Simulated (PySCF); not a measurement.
# C₄H₈OSi₂: runs on many settings, part 3 of 3

PySCF 2.14.0. Atoms count from 0.

## (6) Indirect couplings: PBE0/6-311G**

What the job is given:

```
{"job": {"kind": "j", "xc": "PBE0", "basis": "6-311G**", "scf": {"level_shift": 0.9, "max_cycle": 94}}, "charge": 0, "multiplicity": 1}
Si     2.721119     0.307627    -0.544693
Si     1.174368    -0.852794     0.724527
C     -0.560083    -0.285090     0.299470
C     -1.546018     0.357070     0.998143
C     -2.623113     0.550523     0.104474
C     -2.219350     0.015148    -1.079777
O     -0.980566    -0.486194    -0.975096
H      2.558077     0.079552    -1.983120
H      4.093489    -0.084718    -0.210256
H      2.640899     1.758145    -0.341037
H      1.214031    -2.306278     0.504050
H      1.294231    -0.646256     2.174100
H     -1.501228     0.648658     2.027777
H     -3.563264     1.020210     0.311024
H     -2.707006    -0.067615    -2.031497
```

With the program's defaults for keys left out, this is: PBE0/6-311G** indirect spin-spin coupling, non-relativistic, gas phase.

What it wrote:

```text
final grid: 122872 points
cycle   1  E = -810.8143597723  dE =  1.092e+00  |g| = 7.254e-01  |ddm| = 3.136e+00
cycle   2  E = -810.9386922948  dE = -1.243e-01  |g| = 2.947e-01  |ddm| = 4.792e-01
cycle   3  E = -810.9597027914  dE = -2.101e-02  |g| = 1.026e-01  |ddm| = 2.228e-01
cycle   4  E = -810.9641832411  dE = -4.480e-03  |g| = 5.647e-02  |ddm| = 1.420e-01
cycle   5  E = -810.9657524750  dE = -1.569e-03  |g| = 3.305e-02  |ddm| = 8.829e-02
cycle   6  E = -810.9663602335  dE = -6.078e-04  |g| = 2.026e-02  |ddm| = 5.691e-02
cycle   7  E = -810.9666122054  dE = -2.520e-04  |g| = 1.317e-02  |ddm| = 3.716e-02
cycle   8  E = -810.9667243588  dE = -1.122e-04  |g| = 9.097e-03  |ddm| = 2.441e-02
cycle   9  E = -810.9667784981  dE = -5.414e-05  |g| = 6.276e-03  |ddm| = 1.612e-02
cycle  10  E = -810.9668053189  dE = -2.682e-05  |g| = 4.451e-03  |ddm| = 1.095e-02
cycle  11  E = -810.9668188424  dE = -1.352e-05  |g| = 3.244e-03  |ddm| = 7.574e-03
cycle  12  E = -810.9668258687  dE = -7.026e-06  |g| = 2.407e-03  |ddm| = 5.362e-03
cycle  13  E = -810.9668296743  dE = -3.806e-06  |g| = 1.714e-03  |ddm| = 3.812e-03
cycle  14  E = -810.9668316611  dE = -1.987e-06  |g| = 1.287e-03  |ddm| = 2.739e-03
cycle  15  E = -810.9668327302  dE = -1.069e-06  |g| = 1.006e-03  |ddm| = 1.978e-03
cycle  16  E = -810.9668333334  dE = -6.032e-07  |g| = 7.581e-04  |ddm| = 1.451e-03
cycle  17  E = -810.9668336742  dE = -3.408e-07  |g| = 5.620e-04  |ddm| = 1.074e-03
cycle  18  E = -810.9668338614  dE = -1.872e-07  |g| = 4.290e-04  |ddm| = 7.885e-04
cycle  19  E = -810.9668339670  dE = -1.057e-07  |g| = 3.306e-04  |ddm| = 5.849e-04
cycle  20  E = -810.9668340271  dE = -6.010e-08  |g| = 2.567e-04  |ddm| = 4.364e-04
cycle  21  E = -810.9668340619  dE = -3.476e-08  |g| = 1.980e-04  |ddm| = 3.275e-04
cycle  22  E = -810.9668340821  dE = -2.024e-08  |g| = 1.511e-04  |ddm| = 2.468e-04
cycle  23  E = -810.9668340936  dE = -1.148e-08  |g| = 1.183e-04  |ddm| = 1.854e-04
cycle  24  E = -810.9668341004  dE = -6.750e-09  |g| = 9.213e-05  |ddm| = 1.401e-04
cycle  25  E = -810.9668341043  dE = -3.935e-09  |g| = 7.155e-05  |ddm| = 1.062e-04
cycle  26  E = -810.9668341066  dE = -2.337e-09  |g| = 5.555e-05  |ddm| = 8.074e-05
cycle  27  E = -810.9668341080  dE = -1.390e-09  |g| = 4.343e-05  |ddm| = 6.148e-05
cycle  28  E = -810.9668341088  dE = -8.226e-10  |g| = 3.404e-05  |ddm| = 4.710e-05
cycle  29  E = -810.9668341093  dE = -4.961e-10  |g| = 2.682e-05  |ddm| = 3.600e-05
level shift removed, Fock matrix diagonalised once more
converged SCF energy = -810.9668341093

Indirect spin-spin couplings (Hz)
  i      j    bonds     total        FC       PSO       DSO        SD
  0 Si   1 Si   1     74.759    73.396    -1.340     0.035     2.668
  0 Si   2 C    2     -0.851    -1.071     0.075    -0.015     0.160
  0 Si   3 C    3     -1.889    -1.832    -0.042     0.021    -0.036
  0 Si   4 C    4      0.490     0.451    -0.019     0.029     0.028
  0 Si   5 C    4     -0.723    -0.653    -0.024     0.028    -0.074
  0 Si   6 O    3     -0.320    -0.307    -0.030     0.009     0.009
  0 Si   7 H    1   -170.072  -170.238     0.325    -0.176     0.017
  0 Si   8 H    1   -159.493  -159.616     0.260    -0.163     0.026
  0 Si   9 H    1   -168.380  -168.534     0.305    -0.173     0.022
  0 Si  10 H    2    -10.026   -10.110    -0.008     0.153    -0.060
  0 Si  11 H    2     -6.402    -6.498    -0.004     0.162    -0.062
  0 Si  12 H    4      0.794     0.746    -0.067     0.099     0.017
  0 Si  13 H    5     -0.319    -0.360    -0.112     0.141     0.011
  0 Si  14 H    5      0.832     0.793    -0.088     0.109     0.019
  1 Si   2 C    1    -69.517   -69.881     1.721    -0.147    -1.210
  1 Si   3 C    2     -9.058    -8.899    -0.069     0.010    -0.099
  1 Si   4 C    3     -3.549    -3.471    -0.070     0.050    -0.059
  1 Si   5 C    3     -3.844    -3.540    -0.221     0.060    -0.144
  1 Si   6 O    2     14.111    14.214    -0.155     0.009     0.044
  1 Si   7 H    2     -3.815    -3.897     0.017     0.129    -0.065
  1 Si   8 H    2     -6.178    -6.251     0.024     0.125    -0.076
  1 Si   9 H    2     -4.089    -4.176     0.019     0.129    -0.061
  1 Si  10 H    1   -174.089  -174.370     0.532    -0.281     0.030
  1 Si  11 H    1   -170.551  -170.792     0.476    -0.279     0.045
  1 Si  12 H    3     -1.510    -1.497    -0.042     0.027     0.003
  1 Si  13 H    4     -0.315    -0.292    -0.211     0.230    -0.041
  1 Si  14 H    4     -1.114    -1.081    -0.238     0.238    -0.033
  2 C    3 C    1     62.858    69.996    -7.445     0.307         -
  2 C    4 C    2      0.545     0.601    -0.078     0.023         -
  2 C    5 C    2      0.371     1.168    -0.787    -0.009         -
  2 C    6 O    1     33.277    26.548     6.898    -0.170         -
  2 C    7 H    3     -0.535    -0.519    -0.045     0.029         -
  2 C    8 H    3      6.128     6.312     0.072    -0.256         -
  2 C    9 H    3     -0.236    -0.256    -0.066     0.085         -
  2 C   10 H    2     -1.272    -1.205    -0.096     0.029         -
  2 C   11 H    2      5.693     5.809    -0.193     0.077         -
  2 C   12 H    2     11.163    12.413    -1.004    -0.245         -
  2 C   13 H    3      6.411     6.614     0.326    -0.530         -
  2 C   14 H    3      5.993     6.328     0.311    -0.646         -
  3 C    4 C    1     53.799    58.241    -4.697     0.254         -
  3 C    5 C    2      1.977     2.087    -0.120     0.010         -
  3 C    6 O    2      2.238     0.696     1.535     0.007         -
  3 C    8 H    4      0.465     0.567     0.120    -0.223         -
  3 C    9 H    4     -0.156    -0.166     0.004     0.006         -
  3 C   10 H    3      2.813     2.902     0.155    -0.245         -
  3 C   11 H    3      0.172     0.242    -0.177     0.107         -
  3 C   12 H    1    158.582   157.297     0.303     0.982         -
  3 C   13 H    2      3.128     3.927    -0.409    -0.389         -
  3 C   14 H    3      5.737     6.043     0.304    -0.610         -
  4 C    5 C    1     73.092    80.126    -7.295     0.261         -
  4 C    6 O    2      1.283    -0.048     1.316     0.015         -
  4 C   10 H    4     -0.595    -0.476     0.131    -0.250         -
  4 C   11 H    4     -0.160    -0.084     0.128    -0.205         -
  4 C   12 H    2      3.357     4.139    -0.403    -0.379         -
  4 C   13 H    1    159.632   158.266     0.444     0.922         -
  4 C   14 H    2     11.138    12.175    -0.525    -0.512         -
  5 C    6 O    1     27.700    20.436     7.410    -0.145         -
  5 C   10 H    4      0.495     0.574     0.163    -0.241         -
  5 C   11 H    4      0.663     0.803     0.178    -0.319         -
  5 C   12 H    3      6.496     6.762     0.316    -0.583         -
  5 C   13 H    2      9.870    11.165    -0.894    -0.402         -
  5 C   14 H    1    183.364   182.356    -0.046     1.054         -
  6 O    8 H    4      0.275     0.205    -0.041     0.111         -
  6 O   10 H    3      0.462     0.446     0.060    -0.044         -
  6 O   11 H    3     -7.333    -7.517    -0.012     0.196         -
  6 O   12 H    3     -2.954    -3.358     0.079     0.325         -
  6 O   13 H    3     -3.029    -3.384     0.018     0.337         -
  6 O   14 H    2    -17.199   -18.266     0.910     0.157         -
  7 H    8 H    2     -5.947    -4.968     0.882    -1.861         -
  7 H    9 H    2     -5.384    -4.416     0.834    -1.801         -
  7 H   10 H    3     -1.068    -0.835     0.169    -0.403         -
  7 H   11 H    3     10.428    11.478     0.820    -1.870         -
  7 H   12 H    5     -0.285     0.007     0.537    -0.829         -
  7 H   13 H    6     -0.152    -0.007     0.515    -0.660         -
  8 H    9 H    2     -5.699    -4.723     0.879    -1.854         -
  8 H   10 H    3     -1.577    -1.315     0.196    -0.458         -
  8 H   11 H    3     -1.191    -0.921     0.193    -0.464         -
  8 H   12 H    5     -0.488    -0.149     0.382    -0.721         -
  8 H   14 H    6     -0.448    -0.130     0.504    -0.822         -
  9 H   10 H    3     10.521    11.564     0.827    -1.870         -
  9 H   11 H    3     -0.965    -0.702     0.187    -0.450         -
 10 H   11 H    2     -3.993    -3.080     0.684    -1.597         -
 10 H   12 H    4     -1.199    -0.808     0.596    -0.987         -
 10 H   13 H    5      0.194     0.457     0.802    -1.065         -
 10 H   14 H    5     -1.012    -0.846     0.677    -0.843         -
 11 H   12 H    4      0.474     0.115    -0.674     1.033         -
 12 H   13 H    3      2.928     3.145     0.769    -0.986         -
 13 H   14 H    3      1.671     1.999     0.877    -1.205         -
```

Wall time 1.8 min (1 thread of Arm Neoverse N1, shared host); peak memory 0.85 GiB.

Despite a large level shift, the SCF converged in 29 cycles.

The basis is not made for couplings: without tight functions at the nuclei these values are rough.

A choice of the couplings up to four bonds, sorted by the number of bonds, with means over like pairs; isotopes 13C, 1H, 17O, 29Si:

```csv
pair,bonds,J (Hz),Fermi contact (Hz),dihedral (°)
C5–H14,1,183.4,182.4,–
Si1–H10,1,-172.3,-172.6,–
Si0–H7,1,-166.0,-166.1,–
C4–H13,1,159.6,158.3,–
C3–H12,1,158.6,157.3,–
Si0–Si1,1,74.8,73.4,–
C4–C5,1,73.1,80.1,–
Si1–C2,1,-69.5,-69.9,–
C2–C3,1,62.9,70.0,–
O6–H14,2,-17.2,-18.3,–
Si1–O6,2,14.1,14.2,–
C2–H12,2,11.2,12.4,–
C4–H14,2,11.1,12.2,–
C5–H13,2,9.9,11.2,–
Si1–C3,2,-9.1,-8.9,–
Si0–H10,2,-8.2,-8.3,–
H7–H8,2,-5.7,-4.7,–
Si1–H7,2,-4.7,-4.8,–
C5–H12,3,6.5,6.8,-180
C2–H13,3,6.4,6.6,180
C2–H14,3,6.0,6.3,-180
C3–H14,3,5.7,6.0,180
Si1–C5,3,-3.8,-3.5,-178
Si1–C4,3,-3.5,-3.5,178
O6–H10,3,-3.4,-3.5,–
O6–H13,3,-3.0,-3.4,180
O6–H12,3,-3.0,-3.4,-180
Si1–H14,4,-1.1,-1.1,–
```

The spin-dipole term was solved for some atoms only; pairs without it lack that part.

The response was solved for the nuclei of C, H, Si alone, so couplings that need other nuclei can be missing.

Quadrupole couplings from the field gradients of the same density:

```csv
atom,isotope,eQq/h (MHz),η
O6,17O,-8.504,0.03
```

Shifts (PBE0/pcSseg-1, scaled to CDCl3 for protons on carbon, raw for the others) and these couplings together give the proton spectrum at 300 MHz below.

¹H NMR δ 7.55 (d, J = 1.7 Hz, 1H), 6.78 (d, J = 2.9 Hz, 1H), 6.40 (dd, J = 2.9, 1.7 Hz, 1H), 4.60 (q, J = 2.7 Hz, 2H), 3.49 (t, J = 2.7 Hz, 3H). The letters are first-order; like nuclei with unlike couplings give more lines.

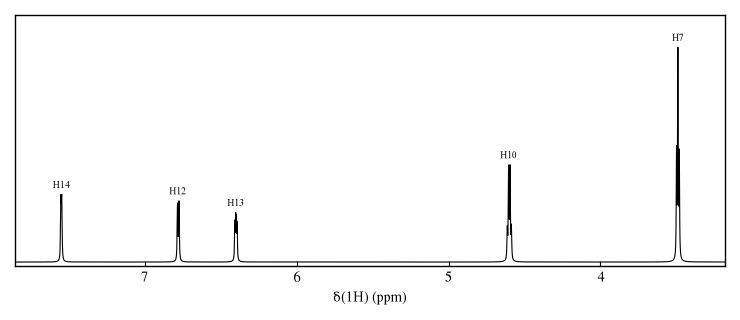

Simulated proton spectrum at 300 MHz, by exact diagonalisation of each spin system; lines 1.2 Hz wide, exchangeable protons uncoupled.

## (7) Summary of results

This closing draws on all 3 parts.

```
                                                              quantity                                            value
                                ¹³C shifts against TMS (PBE0/pcSseg-1)                   154.6, 153.4, 129.9, 117.0 ppm
¹H shifts against TMS (PBE0/pcSseg-1, means over atoms taken as alike)                 7.90, 7.08, 6.68, 4.60, 3.49 ppm
                               ²⁹Si shifts against TMS (PBE0/pcSseg-1)                                -88.2, -118.2 ppm
                                ¹⁷O shifts against H2O (PBE0/pcSseg-1)                                        323.4 ppm
                                 surface potential, least and greatest                               -0.73 V and 1.13 V
                                       lowest singlet (PBE0/def2-SVPD)                      5.60 eV (221 nm), f = 0.232
                                                        lowest triplet                                          3.80 eV
                         largest coupling of the table (PBE0/6-311G**)                         ¹J(C,H) C5–H14, 183.4 Hz
                                         property runs in this session  5, of which 0 failed and 1 gave unsound results
```

In words: Single values in the summary come from the first run of each kind that ended normally (PBE0/pcSseg-1; PBE0/def2-SVPD; PBE0/6-311G**), which need not be the best level. At PBE0/pcSseg-1: The largest span, 388 ppm, is at O6, where the paramagnetic term is -385 ppm. NICS(1)zz of -28 ppm above the planar ring from C2 marks a diatropic (aromatic) ring current. By nearest atom (PBE0/pcSseg-1), the HOMO sits on C2, C5 about 29 % each; C3, C4 about 12 % each and the LUMO on C2 20 %; C5 16 %. The lowest singlet, at 5.60 eV, is HOMO→LUMO 0.67, HOMO→LUMO+1 0.29 and is bright. The lowest triplet lies 1.80 eV below the lowest singlet (triplets in Tamm-Dancoff, singlets in full TDDFT). Of the pairs tabulated at PBE0/6-311G**, C5–H14 couples most strongly (183.4 Hz; Fermi contact 182.4 Hz). Couplings across rotatable bonds belong to this one conformer; where others are populated, the observed values are averages. Couplings from bases without tight functions are rough.
